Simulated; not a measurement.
# Simulated STM of Cr monolayer on V(100), started antiferromagnetic

Aim: Tersoff-Hamann images and vacuum spectra of Cr monolayer on V(100), started antiferromagnetic.

Method: plane-wave DFT, PBE, built-in PAW, in the first sound run; inputs show where later runs differ.

In doubt: warnings of the run leave room for a lower electronic state, so energies may not be the lowest and differences between runs may mislead.

### Step 1. The structure

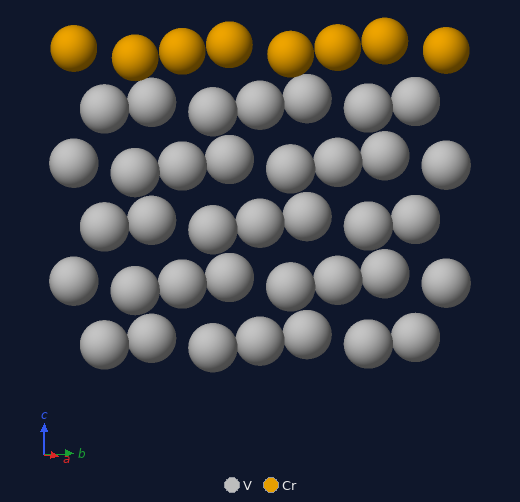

The starting structure, seen from the side, with the c axis up (vanadium light grey, chromium orange). 1×2×1 cells are drawn. Some periodic images of atoms are drawn too.

The cell holds 12 atoms: 10 V and 2 Cr. Cell: a = 4.271 Å, b = 4.271 Å, c = 24.467 Å, α = 90.0°, β = 90.0°, γ = 90.0°. Vacuum lies along c.

Coordinates:

```cif
data_structure
_symmetry_space_group_name_H-M 'P 1'
_symmetry_Int_Tables_number 1
_cell_length_a 4.2709
_cell_length_b 4.2709
_cell_length_c 24.4671
_cell_angle_alpha 90.000
_cell_angle_beta 90.000
_cell_angle_gamma 90.000
_cell_volume 446.30
loop_
_atom_site_label
_atom_site_type_symbol
_atom_site_fract_x
_atom_site_fract_y
_atom_site_fract_z
_atom_site_occupancy
V1 V 0.00000 0.50000 0.34741 1
V2 V 0.50000 0.00000 0.34741 1
V3 V 0.00000 0.00000 0.40912 1
V4 V 0.50000 0.50000 0.40912 1
V5 V 0.00000 0.50000 0.47084 1
V6 V 0.50000 0.00000 0.47084 1
V7 V 0.00000 0.00000 0.53255 1
V8 V 0.50000 0.50000 0.53255 1
V9 V 0.00000 0.50000 0.59427 1
V10 V 0.50000 0.00000 0.59427 1
Cr11 Cr 0.00000 0.00000 0.65259 1
Cr12 Cr 0.50000 0.50000 0.65259 1
```

### Step 2. Relaxation

The structure is relaxed first, because levels and dipoles at a surface follow the positions of the outer atoms.

Input file input.yaml:

```yaml
crystal:
  lattice:
    - [4.2709249584, 0.0, 0.0]
    - [0.0, 4.2709249584, 0.0]
    - [0.0, 0.0, 24.4670980392]
  atoms:
    - { symbol: V, position: [0.0, 0.5, 0.347405319] }
    - { symbol: V, position: [0.5, 0.0, 0.347405319] }
    - { symbol: V, position: [0.0, 0.0, 0.4091208522] }
    - { symbol: V, position: [0.5, 0.5, 0.4091208522] }
    - { symbol: V, position: [0.0, 0.5, 0.4708363853] }
    - { symbol: V, position: [0.5, 0.0, 0.4708363853] }
    - { symbol: V, position: [0.0, 0.0, 0.5325519185] }
    - { symbol: V, position: [0.5, 0.5, 0.5325519185] }
    - { symbol: V, position: [0.0, 0.5, 0.5942674516] }
    - { symbol: V, position: [0.5, 0.0, 0.5942674516] }
    - { symbol: Cr, position: [0.0, 0.0, 0.652594681], spin: 3.0 }
    - { symbol: Cr, position: [0.5, 0.5, 0.652594681], spin: -3.0 }
magnetization:
  spin_polarized: true
kpoints:
  mp_grid: { grid: [7, 7, 1] }
hamiltonian:
  xc: pbe
scf:
  occupations: { method: fermi_dirac, width: 0.1 }
  convergence: { dr2_threshold: 1.0e-08 }
efield:
  axis: 3
  dipole_correction: true
  ramp_position: 0.97
  ramp_width: 0.06
relax:
  f_tol: 0.015
  max_steps: 90
  constraints: [{ sites: [0, 1, 2, 3] }]
output:
  write_potential: true
  write_density: true
  volumetric_format: npy
```

On the command line:

```bash
dft run input.yaml --threads 4 --pin off --max-ram 6144MiB --backend cpu --events-out ev --progress --plain --runs-dir out
```

Numbers of over 12 decimals in the logs are rounded to 6 here.

The log of the run:

```text
Engine: dft, x86_64-unknown-linux-gnu
Pseudopotentials: kind: paw
Pseudopotential: V, paw, valence charge 13, recommended cutoff 420 eV (normal), V.paw
Pseudopotential: Cr, paw, valence charge 14, recommended cutoff 420 eV (normal), Cr.paw
Functional definition: PBE
  parameter kappa = 0.804
  parameter beta = 0.066725
  exchange = pbe_x(kappa = kappa, mu = beta*pi^2/3)
  correlation = pbe_c(beta = beta)
Crystal: 12 atoms, lattice volume = 446.299 Å³
Basis set: ecut = 420 eV, 8665 PW (Γ), exchange–correlation on 60×60×360 points (8 copies of the dense FFT grid, shifted against one another)
Bands: 99, of which v1, the nominal top of the filled ones, is band 79 counted from 1 (78 counted from 0)
Symmetry: 8 space group operations
k-points: 10 of 49
Non-local potential: V, projectors of the file, l = 0: 3, l = 1: 2, l = 2: 3, l = 3: 1
Non-local potential: Cr, projectors of the file, l = 0: 3, l = 1: 2, l = 2: 3, l = 3: 1
PAW form: soft (Blöchl's): semilocal exchange-correlation on the pseudo side does not see the compensation charge
PAW one-centre angular grid: V, 590 points (default); XC on 64 Gauss nodes
PAW one-centre angular grid: Cr, 590 points (default); XC on 64 Gauss nodes
Initial density: superposition of atomic densities (neutral atoms: chi_scale 0, normalization atom)
Starting moments: Σ|m| = 6 μB on 2 of 12 sites
Initial wavefunctions: pseudopotential atomic-orbital guess
Functional: x = pbe(κ = 0.804, μ = 0.219515), c = pbe(β = 0.066725)
SCF iter   1: F=—  HF=-35854.448629 eV  |F-HF|=—  |Δ(HF+E_count)|=         —  Δρ=9.29e-2 (↑9.28e-2 ↓9.29e-2)  dr2=6.00e2  dr2_m=6.62e0  M=0.000 μB ∫|m|=2.497 μB  β_m=0.30  ethr=3.10e-3  p=0.000 e·Å  D=6.85e-7 V/Å  ΔV_dip=-0.00 eV  dr2_dipole=1.79e1  V_vac-E_F(+/−)=8.67/8.67 eV  ⟨swp⟩=9.7  Hψ=9835  notcnv=0
Mixer restart at iter 1: flushing history
efield: sawtooth ramp at fractional position 0.9700 (set: `efield.ramp_position`, or a place that a band, a saddle search or an elastic batch's reference lends), width 0.0600; the density the first Hamiltonian is built on has a dipole p = 0.000 e·Å; the dipole correction subtracts the counter field D = 6.85e-7 V/Å, which shifts the + side's vacuum level by -0.00 eV against the − side's; the planar-averaged density in the ramp window peaks in size at 9.4e-6 e/Å³
preconditioner: auto → LDOS  [metal: Δε(μ)=0.174 eV  Ē_g=3.868 eV  σ=0.100 eV  W_gap=0.38  n_scr=96 (ndim 8)  ℏωp=13.8 eV  f_vac=0.543  D(μ)=5.57/eV (n_scr^D=22)]
spin=Collinear: LDOS preconditioning applied to the charge; magnetization (m = ρ↑ − ρ↓) channel mixes plain (no charge-response kernel on spin).
SCF iter   2: F=—  HF=-35876.017474 eV  |F-HF|=—  |Δ(HF+E_count)|=    2.16e1  Δρ=5.88e-2 (↑5.86e-2 ↓5.88e-2)  dr2=1.78e2  dr2_m=7.00e-1  M=0.001 μB ∫|m|=5.409 μB  β_m=0.25  ethr=3.10e-3  p=0.259 e·Å  D=1.05e-1 V/Å  ΔV_dip=-2.57 eV  dr2_dipole=4.77e1  V_vac-E_F(+/−)=2.46/5.04 eV  ⟨swp⟩=16.5  Hψ=15785  notcnv=1
density mixer auto → msr1: a metal under ldos (density of states about μ 3.84 of a free-electron gas's, 96 screened modes)
SCF iter   3: F=—  HF=-35874.135772 eV  |F-HF|=—  |Δ(HF+E_count)|=    1.88e0  Δρ=2.31e-2 (↑2.30e-2 ↓2.31e-2)  dr2=4.62e1  dr2_m=1.37e-1  M=-0.002 μB ∫|m|=5.234 μB  β_m=0.57  ethr=3.10e-3  p=0.119 e·Å  D=4.81e-2 V/Å  ΔV_dip=-1.18 eV  dr2_dipole=1.46e1  V_vac-E_F(+/−)=4.74/5.92 eV  ⟨swp⟩=9.8  Hψ=7046  notcnv=0
SCF iter   4: F=—  HF=-35873.031428 eV  |F-HF|=—  |Δ(HF+E_count)|=    1.10e0  Δρ=6.51e-3 (↑6.51e-3 ↓6.49e-3)  dr2=9.84e-1  dr2_m=2.50e-2  M=-0.003 μB ∫|m|=5.273 μB  β_m=0.59  ethr=3.10e-3  p=-0.028 e·Å  D=-1.12e-2 V/Å  ΔV_dip=0.27 eV  dr2_dipole=1.58e-1  V_vac-E_F(+/−)=4.44/4.17 eV  ⟨swp⟩=7.7  Hψ=4468  notcnv=0
SCF iter   5: F=—  HF=-35873.135404 eV  |F-HF|=—  |Δ(HF+E_count)|=   1.04e-1  Δρ=3.01e-3 (↑2.99e-3 ↓3.01e-3)  dr2=2.99e-1  dr2_m=1.58e-2  M=-0.002 μB ∫|m|=5.400 μB  β_m=0.65  ethr=6.23e-4  p=-0.021 e·Å  D=-8.60e-3 V/Å  ΔV_dip=0.21 eV  dr2_dipole=2.96e-2  V_vac-E_F(+/−)=4.30/4.09 eV  ⟨swp⟩=10.1  Hψ=4782  notcnv=0
SCF iter   6: F=—  HF=-35873.250830 eV  |F-HF|=—  |Δ(HF+E_count)|=         —  Δρ=5.49e-3 (↑5.49e-3 ↓5.47e-3)  dr2=2.99e-1  dr2_m=1.12e-1  M=-0.002 μB ∫|m|=6.030 μB  β_m=0.65  ethr=1.89e-4  p=-0.026 e·Å  D=-1.06e-2 V/Å  ΔV_dip=0.26 eV  dr2_dipole=1.27e-1  V_vac-E_F(+/−)=4.09/3.83 eV  ⟨swp⟩=5.7  Hψ=3773  notcnv=0
SCF iter   7: F=—  HF=-35873.245757 eV  |F-HF|=—  |Δ(HF+E_count)|=   5.07e-3  Δρ=3.21e-3 (↑3.21e-3 ↓3.19e-3)  dr2=1.03e-1  dr2_m=3.67e-2  M=-0.001 μB ∫|m|=6.154 μB  β_m=0.82  ethr=1.89e-4  p=-0.012 e·Å  D=-4.80e-3 V/Å  ΔV_dip=0.12 eV  dr2_dipole=1.54e-2  V_vac-E_F(+/−)=4.08/3.96 eV  ⟨swp⟩=2.6  Hψ=2469  notcnv=0
SCF iter   8: F=—  HF=-35873.244178 eV  |F-HF|=—  |Δ(HF+E_count)|=   1.58e-3  Δρ=3.30e-3 (↑3.30e-3 ↓3.30e-3)  dr2=1.12e-1  dr2_m=3.16e-2  M=-0.001 μB ∫|m|=6.341 μB  β_m=0.60  ethr=6.51e-5  p=-0.023 e·Å  D=-9.30e-3 V/Å  ΔV_dip=0.23 eV  dr2_dipole=4.35e-5  V_vac-E_F(+/−)=4.10/3.87 eV  ⟨swp⟩=2.2  Hψ=2575  notcnv=0
SCF iter   9: F=—  HF=-35873.244796 eV  |F-HF|=—  |Δ(HF+E_count)|=   6.17e-4  Δρ=1.80e-3 (↑1.77e-3 ↓1.80e-3)  dr2=4.15e-2  dr2_m=8.12e-3  M=-0.001 μB ∫|m|=6.432 μB  β_m=0.55  ethr=6.51e-5  p=-0.022 e·Å  D=-8.87e-3 V/Å  ΔV_dip=0.22 eV  dr2_dipole=2.11e-3  V_vac-E_F(+/−)=4.05/3.83 eV  ⟨swp⟩=2.3  Hψ=2474  notcnv=0
SCF iter  10: F=—  HF=-35873.247246 eV  |F-HF|=—  |Δ(HF+E_count)|=   2.45e-3  Δρ=1.18e-3 (↑1.18e-3 ↓1.16e-3)  dr2=2.16e-2  dr2_m=3.41e-3  M=0.001 μB ∫|m|=6.501 μB  β_m=0.77  ethr=2.63e-5  p=-0.020 e·Å  D=-7.94e-3 V/Å  ΔV_dip=0.19 eV  dr2_dipole=2.19e-3  V_vac-E_F(+/−)=4.03/3.83 eV  ⟨swp⟩=2.2  Hψ=2496  notcnv=0
SCF iter  11: F=—  HF=-35873.250135 eV  |F-HF|=—  |Δ(HF+E_count)|=   2.89e-3  Δρ=2.07e-4 (↑2.07e-4 ↓1.85e-4)  dr2=2.50e-3  dr2_m=5.33e-5  M=-0.001 μB ∫|m|=6.621 μB  β_m=0.81  ethr=1.36e-5  p=-0.014 e·Å  D=-5.69e-3 V/Å  ΔV_dip=0.14 eV  dr2_dipole=4.97e-4  V_vac-E_F(+/−)=3.97/3.83 eV  ⟨swp⟩=4.7  Hψ=3721  notcnv=0
SCF iter  12: F=—  HF=-35873.250130 eV  |F-HF|=—  |Δ(HF+E_count)|=   5.75e-6  Δρ=9.45e-5 (↑7.42e-5 ↓9.45e-5)  dr2=1.34e-4  dr2_m=1.71e-5  M=0.001 μB ∫|m|=6.636 μB  β_m=0.90  ethr=1.58e-6  p=-0.013 e·Å  D=-5.22e-3 V/Å  ΔV_dip=0.13 eV  dr2_dipole=7.65e-7  V_vac-E_F(+/−)=3.97/3.84 eV  ⟨swp⟩=2.1  Hψ=2744  notcnv=0
SCF iter  13: F=—  HF=-35873.250145 eV  |F-HF|=—  |Δ(HF+E_count)|=   1.58e-5  Δρ=8.57e-5 (↑6.08e-5 ↓8.57e-5)  dr2=5.14e-5  dr2_m=1.22e-5  M=-0.001 μB ∫|m|=6.644 μB  β_m=0.84  ethr=8.49e-8  p=-0.012 e·Å  D=-4.84e-3 V/Å  ΔV_dip=0.12 eV  dr2_dipole=1.61e-6  V_vac-E_F(+/−)=3.96/3.84 eV  ⟨swp⟩=2.6  Hψ=3227  notcnv=0
[...]
SCF iter   9: F=—  HF=-35873.391746 eV  |F-HF|=—  |Δ(HF+E_count)|=   1.48e-7  Δρ=6.61e-6 (↑6.61e-6 ↓6.29e-6)  dr2=3.96e-7  dr2_m=9.13e-8  M=0.000 μB ∫|m|=4.959 μB  β_m=0.82  ethr=6.28e-10  p=-0.011 e·Å  D=-4.48e-3 V/Å  ΔV_dip=0.11 eV  dr2_dipole=7.33e-10  V_vac-E_F(+/−)=3.94/3.83 eV  ⟨swp⟩=3.0  Hψ=4150  notcnv=0
SCF iter  10: F=—  HF=-35873.391746 eV  |F-HF|=—  |Δ(HF+E_count)|=   1.33e-7  Δρ=3.78e-6 (↑3.78e-6 ↓3.76e-6)  dr2=1.00e-7  dr2_m=3.98e-8  M=0.000 μB ∫|m|=4.960 μB  β_m=0.79  ethr=2.51e-10  p=-0.011 e·Å  D=-4.48e-3 V/Å  ΔV_dip=0.11 eV  dr2_dipole=3.22e-10  V_vac-E_F(+/−)=3.94/3.83 eV  ⟨swp⟩=2.4  Hψ=3066  notcnv=0
SCF iter  11: F=—  HF=-35873.391746 eV  |F-HF|=—  |Δ(HF+E_count)|=   1.29e-8  Δρ=2.28e-6 (↑2.23e-6 ↓2.28e-6)  dr2=5.59e-8  dr2_m=1.33e-8  M=0.000 μB ∫|m|=4.960 μB  β_m=0.77  ethr=6.34e-11  p=-0.011 e·Å  D=-4.48e-3 V/Å  ΔV_dip=0.11 eV  dr2_dipole=5.86e-9  V_vac-E_F(+/−)=3.94/3.83 eV  ⟨swp⟩=2.5  Hψ=3530  notcnv=0
SCF iter  12: F=—  HF=-35873.391746 eV  |F-HF|=—  |Δ(HF+E_count)|=   1.90e-8  Δρ=9.62e-7 (↑9.62e-7 ↓9.31e-7)  dr2=3.01e-8  dr2_m=1.15e-9  M=0.000 μB ∫|m|=4.960 μB  β_m=0.79  ethr=3.54e-11  p=-0.011 e·Å  D=-4.48e-3 V/Å  ΔV_dip=0.11 eV  dr2_dipole=5.37e-9  V_vac-E_F(+/−)=3.94/3.83 eV  ⟨swp⟩=3.3  Hψ=3610  notcnv=0
SCF iter  13: F=—  HF=-35873.391746 eV  |F-HF|=—  |Δ(HF+E_count)|=   4.02e-9  Δρ=7.79e-7 (↑7.79e-7 ↓7.55e-7)  dr2=3.43e-8  dr2_m=5.39e-10  M=0.000 μB ∫|m|=4.960 μB  β_m=0.84  ethr=1.91e-11  p=-0.011 e·Å  D=-4.48e-3 V/Å  ΔV_dip=0.11 eV  dr2_dipole=1.09e-8  V_vac-E_F(+/−)=3.94/3.83 eV  ⟨swp⟩=2.2  Hψ=2454  notcnv=0
SCF iter  14: F=-35873.391746 eV  HF=-35873.391746 eV  |F-HF|=1.15e-9  |Δ(HF+E_count)|=    0.00e0  Δρ=3.42e-7 (↑3.36e-7 ↓3.42e-7)  dr2=1.22e-9  dr2_m=3.19e-10  M=0.000 μB ∫|m|=4.960 μB  ethr=6.33e-12  p=-0.011 e·Å  D=-4.48e-3 V/Å  ΔV_dip=0.11 eV  dr2_dipole=2.29e-10  V_vac-E_F(+/−)=3.94/3.83 eV  ⟨swp⟩=7.2  Hψ=10663  notcnv=0
SCF 5 converged in 14 iterations: F = -35873.391746 eV  dr2 = 1.22e-9
relax step   5: F+E_penalty+E_count = -35873.39174606 eV  Δ(F+E_penalty+E_count) = -2.021e-3 eV  max|allowed force component| = 8.532e-3 eV/Å  Δτ_max = 0.0162 Å  (14 SCF iters, accepted)
NSCF: frozen V_eff on 10 k-points
the band table was solved once a step of the walk had ended and its energy, with any forces and stress, was formed, with the checks that follow a solve (8780 applications of the Hamiltonian). They found nothing against the state; the energy, forces and stress were not computed again (output.eigenvalues in the input reference)
WARN: The output density's exchange-correlation potential varies sharply where the density is thin. Do not read a vacuum level from v_tot or v_xc, or from such a field of the output density. On a cell that repeats whose density bears no net charge and no dipole along the vacuum's axis use v_es (v_loc + v_h of the components); under efield.dipole_correction with no amplitude use v_es + v_field, which holds any externa [...]
WARN: an SCF from ferromagnetic starting moments (0.00, 0.00, 0.00, 0.00, 0.00, 0.00, 0.00, 0.00, 0.00, 0.00, -3.00, -3.00 Bohr magnetons, atom by atom) was not made, by what the run has read of turns of its moments that order reads lower: the deck asks for what bars it, or types moments that do (magnetization.spin_polarized, in the input reference, names some of the keys), or the run goes by scf.lower_state_search: light, the default, which as a rule tries one only behind a close that has lost an order of both signs, or on which an open d or half-filled 4f shell of a PAW file has lost a moment that was set nearer to Hund's than to what is left; [rest of the remark cut]
SCF converged after 14 iterations
Magnetization: 0.0005 μB (79.0002 up, 78.9998 down)
Absolute magnetization: 5.0110 μB (∫|ρ↑−ρ↓|, with the PAW one-centre terms)
Spin contamination: 1.7071 ħ² per cell (⟨S²⟩ above its minimum at these occupations)
Per-site moments (μB) at R_I (Å): [(0.000306259, 1.078851), (0.000306259, 1.078851), (-0.068796, 1.059576), (0.068644, 1.059576), (-4.166419344760661e-5, 1.059576), (-4.166419344747778e-5, 1.059576), (-0.142878, 1.080360), (0.142888, 1.080359), (-4.086967745851708e-6, 1.017543), (-4.0869677459429215e-6, 1.017543), (1.779648, 1.017543), (-1.779649, 1.017543)]
Free energy (F): -35873.391746 eV
Harris-Foulkes:  -35873.391746 eV  (|F-HF|=1.15e-9)
Internal energy: -35872.825784 eV  (E = F + TS)
E sigma→0 (E₀):  -35873.108765 eV
Entropy (-TS):   -0.565962 eV (-47.164 meV/atom)
Fermi energy:    3.678225 eV
Dipole field:    D = -0.004468 V/Å  (p = -0.011020 e·Å, saw-weighted, corrected)
Work function:   Φ+ = 3.9435 eV   Φ− = 3.8341 eV
Levels:          The Fermi level and band energies are counted from a zero that moves with the ramp; work functions are not
--- Per-component energies (eV) ---
  E_band       = -3858.422710
  E_kinetic    = 4034.530402
  E_local      = -220451.334557  (includes V_loc(G=0)·N_el)
  E_nonlocal   = -287.750346
  E_hartree    = 108653.719252
  E_xc         = -1573.666909
  E_vxc        = -1996.141093  (∫ρ·V_xc dr)
  E_paw        = -13522.709301  (= ΣΔE_a)
  E_vpaw       = -2465.159516  (= ΣTr[D̂ρ^β])
  E_aug_tail   = 0.003442  (compensation charges beyond the density's cutoff)
  E_efield     = 0.000025  (sawtooth field / dipole correction)
  E_vefield    = -0.006060  (∫n·V_field dr)
  E_ewald      = 87274.382208
  E_smearing   = -0.565962  (= −TS)
  E_closure    = 0.000000  (closes the sum)
  Σ components = -35873.391746   (vs F -35873.391746, Δ=0.00e0)
--- Forces (eV/Å), atoms counted from 1 ---
  atom   1  V      0.00000000    -0.00000000     1.03122495
  atom   2  V      0.00000000    -0.00000000     1.03122495
  atom   3  V     -0.00000000    -0.00000000    -1.03503635
  atom   4  V     -0.00000000     0.00000000    -1.03503471
  atom   5  V     -0.00000000     0.00000000    -0.00218380
  atom   6  V     -0.00000000     0.00000000    -0.00218380
  atom   7  V      0.00000000    -0.00000000     0.00136675
  atom   8  V      0.00000000    -0.00000000     0.00136604
  atom   9  V      0.00000000     0.00000000     0.00853233
  atom  10  V      0.00000000     0.00000000     0.00853233
  atom  11  Cr    -0.00000000     0.00000000    -0.00392200
  atom  12  Cr    -0.00000000     0.00000000    -0.00391414
  max |Σ_I F_I| component: 2.75e-5 eV/Å
--- Band table (eV; the first three rows and the last of 20) ---
  k-point 0 ↑: bands = [... 75 lower, 3.6471, 3.6751, 3.9385, 3.9385, 3.9453, 3.9453, 4.0939, 4.0939, ... 16 higher]
  k-point 1 ↑: bands = [... 75 lower, 3.5563, 3.6152, 3.7449, 3.7702, 3.9439, 3.9621, 3.9974, 4.0522, ... 16 higher]
  k-point 2 ↑: bands = [... 75 lower, 3.1910, 3.4329, 3.4406, 3.6082, 3.7016, 3.8010, 3.9165, 4.0097, ... 16 higher]
  k-point 9 ↓: bands = [... 75 lower, 3.3077, 3.7656, 3.7743, 3.8339, 3.9300, 3.9905, 4.0750, 4.0838, ... 16 higher]
--- Relaxed structure (5 steps of the walk, 5 accepted, 0 SCFs on fresh bases) ---
  F+E_penalty+E_count = -35873.39174606 eV   max|allowed force component| = 8.532e-3 eV/Å
  atoms:
    - { symbol: V, position: [0.0, 0.500000, 0.347405319] }
    - { symbol: V, position: [0.500000, 0.0, 0.347405319] }
    - { symbol: V, position: [0.0, 0.0, 0.4091208522] }
    - { symbol: V, position: [0.500000, 0.500000, 0.4091208522] }
    - { symbol: V, position: [-3.751346454239773e-18, 0.500000, 0.467466] }
    - { symbol: V, position: [0.500000, 0, 0.467466] }
    - { symbol: V, position: [-3.3883992768858e-18, 0, 0.529508] }
    - { symbol: V, position: [0.500000, 0.500000, 0.529508] }
    - { symbol: V, position: [-3.100641343953193e-18, 0.500000, 0.591482] }
    - { symbol: V, position: [0.500000, 0, 0.591482] }
    - { symbol: Cr, position: [-1.1847888349706398e-17, 0, 0.641950] }
    - { symbol: Cr, position: [0.500000, 0.500000, 0.641950] }
```

Wall time 2.3 min (4 threads of Intel Xeon Platinum 8488C (Sapphire Rapids), shared host); peak memory 1.6 GiB; 8.9 min of CPU time.

Relaxation path:

| step | energy less that of the first step (eV) | largest force component (eV/Å) |
| --- | --- | --- |
| 1 | 0.0000 | 0.4616 |
| 2 | -0.0902 | 0.3805 |
| 3 | -0.1221 | 0.3000 |
| 4 | -0.1396 | 0.0946 |
| 5 | -0.1416 | 0.0085 |

The run keeps the 8 symmetry operations that it works with, so distortions that break them were not tested.

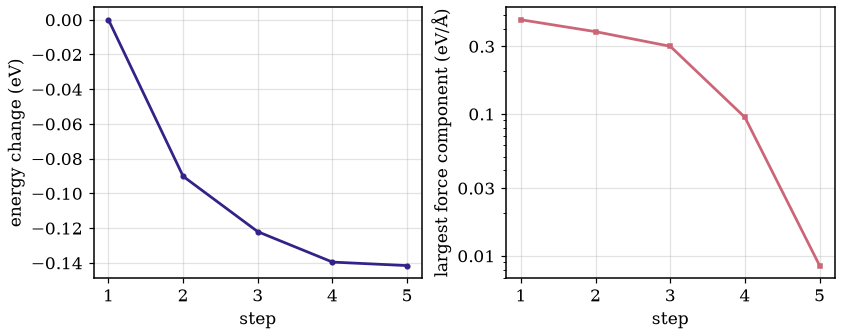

Energy and largest force along the relaxation.

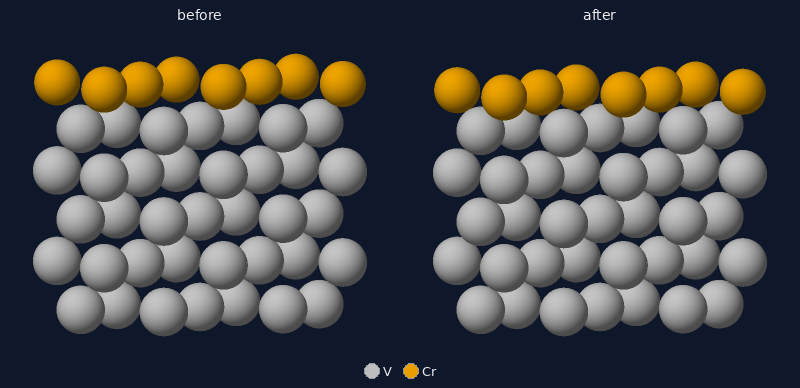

The structure before and after the relaxation, drawn at the same scale.

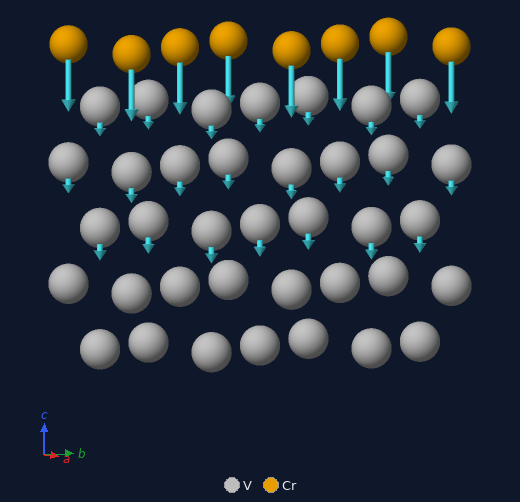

Displacements in the relaxation, exaggerated; the longest in the cell stands for 0.26 Å. 1×2×1 cells are drawn. Some periodic images of atoms are drawn too.

The atoms that moved most (Å):

| atom | dx | dy | dz | length |
| --- | --- | --- | --- | --- |
| Cr12 | 0.000 | 0.000 | -0.260 | 0.260 |
| Cr11 | 0.000 | 0.000 | -0.260 | 0.260 |
| V6 | 0.000 | 0.000 | -0.082 | 0.082 |
| V5 | 0.000 | 0.000 | -0.082 | 0.082 |
| V7 | 0.000 | 0.000 | -0.074 | 0.074 |
| V8 | 0.000 | 0.000 | -0.074 | 0.074 |
| V9 | 0.000 | 0.000 | -0.068 | 0.068 |
| V10 | 0.000 | 0.000 | -0.068 | 0.068 |

Numbers from this step:

```yaml
energy_at_zero_smearing: -35873.1088 eV
work_function_upper_face: 3.943 eV
work_function_lower_face: 3.834 eV
dipole_along_the_normal: -0.01102 e·Å
step_between_the_vacuum_levels: 0.1093 eV
```

(Part 1 of 4 ends here.)

[Logs are printed without paths, hosts, clocks, repeated set-up lines and the standing remarks that a program may print on its own settings, such as how far it seeks lower states.]

[Hosts, paths, dates, database ids (printed as entryN), source tags and the programs' standing remarks are cut or masked in the printed files.]
